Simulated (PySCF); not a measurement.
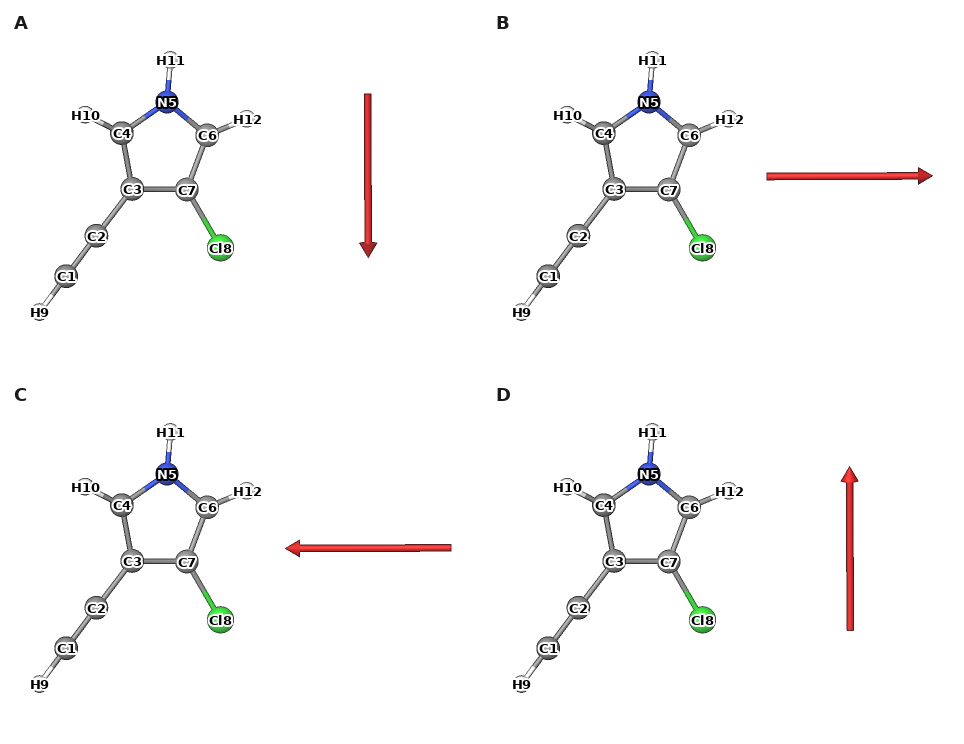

The same molecule four times, each with an arrow. The computed structure is the end point of a PBE0-D3(BJ)/def2-SVP optimisation. No frequency run is at hand to confirm it as a minimum. Properties computed with PBE0/pcSseg-1 in methanol (IEF-PCM) (PySCF 2.14.0).

Which arrow points along the dipole moment, from the negative to the positive end?

Answer. D. The dipole moment is 5.39 D; it points from the side of H9 to the side of H11 (the outermost atoms at the two ends).

The PBE0/pcSseg-1 NMR shielding run behind this (12 atoms in its input) took 50 s of wall time on one thread (processor not recorded).
